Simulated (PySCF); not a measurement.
## AlAsH$_{6}$: excited-state calculation

System: AlAsH$_{6}$ (Al(AsH3)H3).
Method: EOM-CCSD/cc-pVDZ, RHF (PySCF 2.14.0).

The geometry comes from this level: GFN2-xTB.

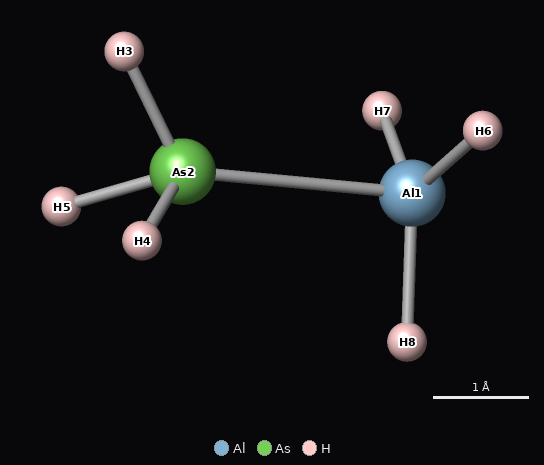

The structure (ball-and-stick view, seen at a tilt; atoms are numbered from 1 in the order of the input). Sticks mark near contacts. Bond lengths as drawn: Al–As 2.65 Å, Al–H 1.57 Å and As–H 1.49 Å.

**Key numbers**

```json
{"quantity": "outcome", "value": "converged"}
{"quantity": "total energy", "value": "−2479.813894 hartree"}
{"quantity": "SCF energy", "value": "−2479.537023 hartree"}
{"quantity": "correlation energy", "value": "−0.276871 hartree"}
{"quantity": "basis functions", "value": "75"}
{"quantity": "T1 diagnostic", "value": "0.009"}
{"quantity": "HOMO of the SCF reference", "value": "−11.12 eV"}
{"quantity": "LUMO of the SCF reference", "value": "2.64 eV"}
{"quantity": "hardware", "value": "1 thread of Arm Neoverse V1, 24 GiB of memory available, shared host"}
{"quantity": "wall time", "value": "64 s"}
{"quantity": "peak memory", "value": "0.34 GiB"}
```

**Input file (run.py)**
```python
# Al(AsH3)H3
import numpy
from pyscf import gto, cc

system = gto.M(
    atom='''
Al  -0.005490   0.012030  -1.593310
As   0.001430   0.005690   1.056400
H    0.730910   0.974730   1.930380
H    0.500630  -1.138030   1.874690
H   -1.212530   0.114530   1.918830
H    1.558260  -0.016430  -1.729350
H   -0.764260   1.377990  -1.734690
H   -0.808950  -1.330510  -1.722940
''',
    basis='cc-pvdz',
    max_memory=40,
    verbose=3,
)

hf = system.RHF()
hf.max_cycle = 60
hf.direct_scf_tol = 1e-13
hf.conv_tol = 1e-08
hf.kernel()

mycc = cc.CCSD(hf, frozen=14)
mycc.kernel()
e_final = mycc.e_tot
print('E(%s) = %.9f' % ('EOM-CCSD', e_final))

e, vec = mycc.eomee_ccsd_singlet(nroots=3)
roots = numpy.atleast_1d(e) * 27.211386
print('EOM-EE-CCSD roots (eV)')
for i, w in enumerate(roots, 1):
    print('%3d %10.4f' % (i, w))
```

Run as:
```bash
OMP_NUM_THREADS=1 python run.py
```

**Output**
```
converged SCF energy = -2479.53702257716
E(CCSD) = -2479.813893909937  E_corr = -0.2768713327763983
E(EOM-CCSD) = -2479.813893910
EOM-EE-CCSD roots (eV)
  1     7.0641
  2     7.0718
  3     8.1498
```

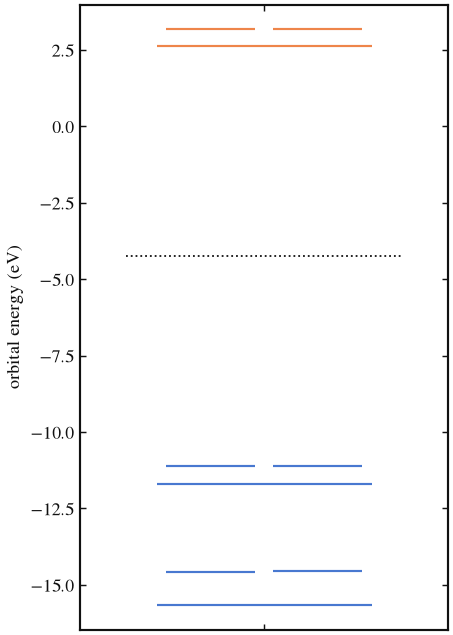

Orbital energies near the frontier (SCF reference); the dotted line parts filled from empty levels, and levels within 0.02 eV of each other stand side by side. Highest filled −11.12 eV, lowest empty 2.64 eV, 13.76 eV apart.
